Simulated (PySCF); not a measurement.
## Geometry relaxation, with input and output: PH$_{2}$

The run: geometry relaxation of PH$_{2}$, multiplicity 2. Method and program: HF/6-31G*, UHF (PySCF 2.14.0).

The geometry comes from this level: GFN2-xTB symmetrised.

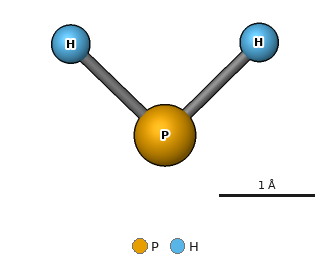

The structure as given in the input (ball-and-stick view, seen at an oblique angle). Bond lengths as drawn: H–P 1.39 Å.

### The input (run.py)
```python
# [PH2]
from pyscf import gto, symm
from pyscf.hessian import thermo
from pyscf.geomopt.geometric_solver import kernel as optimise

mol = gto.Mole()
mol.atom = [
    ('P', (0.047159, -0.027743, 0.023163)),
    ('H', (-0.355950, 1.302312, -0.057186)),
    ('H', (-1.093238, -0.449786, -0.654607)),
]
mol.basis = '6-31g*'
mol.max_memory = 1860
mol.verbose = 3
mol.spin = 1
mol.charge = 0
mol.build()

mf = mol.UHF()
mf.conv_tol = 1e-10
converged, mol_eq = optimise(mf, maxsteps=80)
print('converged:', converged)
print(mol_eq.tostring())

mf.reset(mol_eq)
mol = mol_eq
mf.kernel()
etot = mf.e_tot
print('E(%s) = %.9f' % ('HF', etot))
hess = mf.Hessian().kernel()
modes = thermo.harmonic_analysis(mol, hess)
thermo.dump_normal_mode(mol, modes)
symm.geom.TOLERANCE = 1e-3  # for the symmetry number
th = thermo.thermo(mf, modes['freq_au'], 298.15, 101325)
thermo.dump_thermo(mol, th)
```

Machine: 1 thread of Arm Neoverse V1, 24 GiB of memory available, shared host.

Command:
```bash
OMP_NUM_THREADS=1 python run.py
```

### What the program printed
```
#|     Arguments passed to driver run_optimizer():      |#
customengine              <pyscf.geomopt.geometric_solver.PySCFEngine object>
maxiter                   80
----------------------------------------------------------
Custom engine selected.
Bonds will be generated from interatomic distances less than 1.20 times sum of covalent radii
9 internal coordinates being used (instead of 9 Cartesians)
Internal coordinate system (atoms numbered from 1):
Distance 1-2
Distance 1-3
Angle 2-1-3
Translation-X 1-3
Translation-Y 1-3
Translation-Z 1-3
Rotation-A 1-3
Rotation-B 1-3
Rotation-C 1-3
<class 'geometric.internal.Distance'> : 2
<class 'geometric.internal.Angle'> : 1
<class 'geometric.internal.TranslationX'> : 1
<class 'geometric.internal.TranslationY'> : 1
<class 'geometric.internal.TranslationZ'> : 1
<class 'geometric.internal.RotationA'> : 1
<class 'geometric.internal.RotationB'> : 1
<class 'geometric.internal.RotationC'> : 1
> ===== Optimization Info: ====
> Job type: Energy minimization
> Maximum number of optimization cycles: 80
> Initial / maximum trust radius (Angstrom): 0.100 / 0.300
> Convergence Criteria:
> Will converge when all 5 criteria are reached:
>  |Delta-E| < 1.00e-06
>  RMS-Grad  < 3.00e-04
>  Max-Grad  < 4.50e-04
>  RMS-Disp  < 1.20e-03
>  Max-Disp  < 1.80e-03
> === End Optimization Info ===

Geometry optimization cycle 1
Cartesian coordinates (Angstrom)
 Atom        New coordinates             dX        dY        dZ
   P   0.047159  -0.027743   0.023163   -0.000000  0.000000  0.000000
   H  -0.355950   1.302312  -0.057186    0.000000  0.000000  0.000000
   H  -1.093238  -0.449786  -0.654607    0.000000  0.000000  0.000000

WARN: Mole.unit (angstrom) is changed to Bohr

WARN: HOMO -0.182413498176545 >= LUMO -0.182413498176545

converged SCF energy = -341.847939941419  <S^2> = 0.76257684  2S+1 = 2.0125375
--------------- UHF_Scanner gradients ---------------
         x                y                z
0 P    -0.0048848385     0.0028734571    -0.0023992913
1 H    -0.0003648472    -0.0081077431    -0.0010750477
2 H     0.0052496857     0.0052342861     0.0034743390
----------------------------------------------
cycle 1: E = -341.847939941  dE = -341.848  norm(grad) = 0.0131121
Step    0 : Gradient = 7.570e-03/8.187e-03 (rms/max) Energy = -341.8479399414
Hessian Eigenvalues: 5.00000e-02 5.00000e-02 5.00000e-02 ... 1.60000e-01 2.26553e-01 2.26554e-01

Geometry optimization cycle 2
Cartesian coordinates (Angstrom)
 Atom        New coordinates             dX        dY        dZ
   P   0.039942  -0.023497   0.019618   -0.007217  0.004246 -0.003545
   H  -0.338500   1.333082  -0.044198    0.017450  0.030770  0.012988
   H  -1.103471  -0.484802  -0.664050   -0.010233 -0.035016 -0.009443
converged SCF energy = -341.848268333865  <S^2> = 0.76248985  2S+1 = 2.0124511
--------------- UHF_Scanner gradients ---------------
         x                y                z
0 P     0.0001193948    -0.0000702183     0.0000586448
1 H     0.0006068070     0.0016189770     0.0005107409
2 H    -0.0007262017    -0.0015487586    -0.0005693857
----------------------------------------------
cycle 2: E = -341.848268334  dE = -0.000328392  norm(grad) = 0.00255402
Step    1 : Displace = 3.121e-02/3.768e-02 (rms/max) Trust = 1.000e-01 (=) Grad = 1.475e-03/1.803e-03 (rms/max) E (change) = -341.8482683339 (-3.284e-04) Quality = 0.712
Hessian Eigenvalues: 5.00000e-02 5.00000e-02 5.00000e-02 ... 1.83170e-01 2.26553e-01 2.51661e-01

Geometry optimization cycle 3
Cartesian coordinates (Angstrom)
 Atom        New coordinates             dX        dY        dZ
   P   0.043156  -0.025388   0.021197    0.003214 -0.001891  0.001579
   H  -0.343427   1.326137  -0.047678   -0.004927 -0.006945 -0.003480
   H  -1.101758  -0.475966  -0.662149    0.001713  0.008836  0.001901
converged SCF energy = -341.84829826365  <S^2> = 0.76252314  2S+1 = 2.0124842
--------------- UHF_Scanner gradients ---------------
         x                y                z
0 P     0.0001682024    -0.0000989442     0.0000826161
1 H    -0.0000523830     0.0001248418    -0.0000156076
2 H    -0.0001158194    -0.0000258975    -0.0000670085
----------------------------------------------
cycle 3: E = -341.848298264  dE = -2.99298e-05  norm(grad) = 0.000286453
Step    2 : Displace = 7.866e-03/9.199e-03 (rms/max) Trust = 1.000e-01 (=) Grad = 1.654e-04/2.119e-04 (rms/max) E (change) = -341.8482982637 (-2.993e-05) Quality = 1.011
Hessian Eigenvalues: 5.00000e-02 5.00000e-02 5.00000e-02 ... 1.92365e-01 2.26553e-01 2.37624e-01

Geometry optimization cycle 4
Cartesian coordinates (Angstrom)
 Atom        New coordinates             dX        dY        dZ
   P   0.042951  -0.025267   0.021096   -0.000205  0.000121 -0.000101
   H  -0.343355   1.326005  -0.047652    0.000073 -0.000131  0.000026
   H  -1.101625  -0.475955  -0.662075    0.000133  0.000011  0.000075
converged SCF energy = -341.848298345396  <S^2> = 0.762521  2S+1 = 2.012482
--------------- UHF_Scanner gradients ---------------
         x                y                z
0 P    -0.0000171908     0.0000101125    -0.0000084436
1 H     0.0000058099    -0.0000116752     0.0000019648
2 H     0.0000113808     0.0000015627     0.0000064788
----------------------------------------------
cycle 4: E = -341.848298345  dE = -8.1746e-08  norm(grad) = 2.85822e-05
```

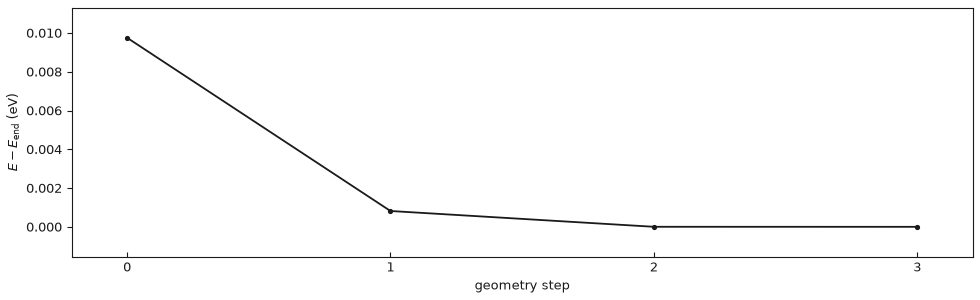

Progress of the relaxation, step by step (steps are counted from 0).

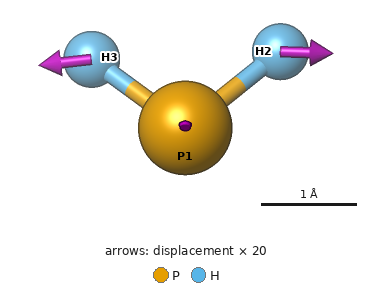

The starting structure with the displacements as pink arrows, magnified 20 times (ball-and-stick view, seen at a tilt). The two geometries are laid on each other by the best rigid fit. Over 3 geometry steps the energy falls by 0.010 eV. Largest force component: 0.42 eV/Å at the start, 0.00088 eV/Å at the end. The largest moves after the best rigid fit, 0.028 Å, are those of H2 and H3. By element the largest moves are H 0.028 Å, P 0.005 Å. Among the contacts that change: P1–H2 1.392 → 1.407 Å. Among the angles that change: H2–P1–H3 91.4° → 93.5°. (Atoms are counted from 1 in the order of the input.)

```
Step    3 : Displace = 1.944e-04/2.586e-04 (rms/max) Trust = 1.414e-01 (+) Grad = 1.650e-05/2.166e-05 (rms/max) E (change) = -341.8482983454 (-8.175e-08) Quality = 0.901
Hessian Eigenvalues: 5.00000e-02 5.00000e-02 5.00000e-02 ... 1.92365e-01 2.26553e-01 2.37624e-01
Converged! =D

converged: True
P           0.04295091       -0.02526728        0.02109615
H          -0.34335470        1.32600547       -0.04765158
H          -1.10162522       -0.47595519       -0.66207457

WARN: HOMO -0.181566205200822 >= LUMO -0.181566205200822

converged SCF energy = -341.848298345398  <S^2> = 0.76252087  2S+1 = 2.0124819
E(HF) = -341.848298345
Mode                                 0                   1                   2
Irrep
Freq [cm^-1]                     1258.0696           2573.8403           2575.8511
Reduced mass [au]                   1.0412              1.0416              1.0362
Force const [Dyne/A]                0.9710              4.0656              4.0507
Char temp [K]                    1810.0821           3703.1831           3706.0762
Normal mode                   x     y     z       x     y     z       x     y     z
       0   P                -0.03  0.02 -0.01   -0.01 -0.03 -0.01    0.02 -0.01  0.01
       1   H                 0.57  0.19  0.34   -0.19  0.66 -0.03   -0.18  0.67 -0.03
       2   H                 0.22 -0.65  0.05    0.56  0.22  0.34   -0.56 -0.24 -0.34
temperature 298.1500 [K]
pressure 101325.00 [Pa]
Rotational constants [GHz] 287.09462 238.77217 130.35660
Symmetry number 2
Zero-point energy (ZPE) 0.01460 [Eh]   38326.922 [J/mol]
                           tot       elec      trans        rot        vib
Entropy [J/mol/K]       212.109      5.763    152.349     53.860      0.137
Cv [J/mol/K]             25.664      0.000     12.472     12.472      0.721
Cp [J/mol/K]             33.979      0.000     20.786     12.472      0.721
Internal energy [J/mol]                      3718.434   3718.434  38361.996
Internal energy [Eh]   -341.83085  -341.84830
Enthalpy [J/mol]                             6197.391   3718.434  38361.996
Enthalpy [Eh]          -341.82991
Gibbs free energy [J/mol]                  -39225.556 -12339.953  38321.172
Gibbs free energy [Eh] -341.85400
```

### Trajectory as extended XYZ (Å, eV, eV/Å), 4 frames, from step=0 to step=3
```
3
Properties=species:S:1:pos:R:3:forces:R:3 step=0 energy=-9302.15633
P     0.0472   -0.0277    0.0232    0.2512  -0.1478   0.1234
H    -0.3559    1.3023   -0.0572    0.0188   0.4169   0.0553
H    -1.0932   -0.4498   -0.6546   -0.2700  -0.2692  -0.1787
3
Properties=species:S:1:pos:R:3:forces:R:3 step=1 energy=-9302.16527
P     0.0399   -0.0235    0.0196   -0.0061   0.0036  -0.0030
H    -0.3385    1.3331   -0.0442   -0.0312  -0.0833  -0.0263
H    -1.1035   -0.4848   -0.6641    0.0373   0.0796   0.0293
3
Properties=species:S:1:pos:R:3:forces:R:3 step=2 energy=-9302.16608
P     0.0432   -0.0254    0.0212   -0.0086   0.0051  -0.0042
H    -0.3434    1.3261   -0.0477    0.0027  -0.0064   0.0008
H    -1.1018   -0.4760   -0.6621    0.0060   0.0013   0.0034
3
Properties=species:S:1:pos:R:3:forces:R:3 step=3 energy=-9302.16608
P     0.0430   -0.0253    0.0211    0.0009  -0.0005   0.0004
H    -0.3434    1.3260   -0.0477   -0.0003   0.0006  -0.0001
H    -1.1016   -0.4760   -0.6621   -0.0006  -0.0001  -0.0003
```

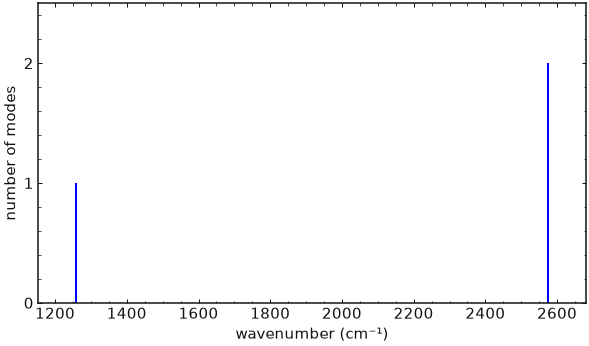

Harmonic vibrational wavenumbers from the force constants; neighbouring modes closer than 6 cm⁻¹ are counted in one stick. 3 modes from 1258 to 2576 cm⁻¹, none imaginary.

### Summary

```tsv
quantity	value
outcome	converged
total energy	−341.848298 hartree
basis functions	22
⟨S²⟩	0.763
zero-point energy	0.014598 hartree
dipole moment	0.87 D
wavenumbers, lowest and highest	1258 and 2576 cm⁻¹
wall time	2.7 s
peak memory	0.13 GiB
```
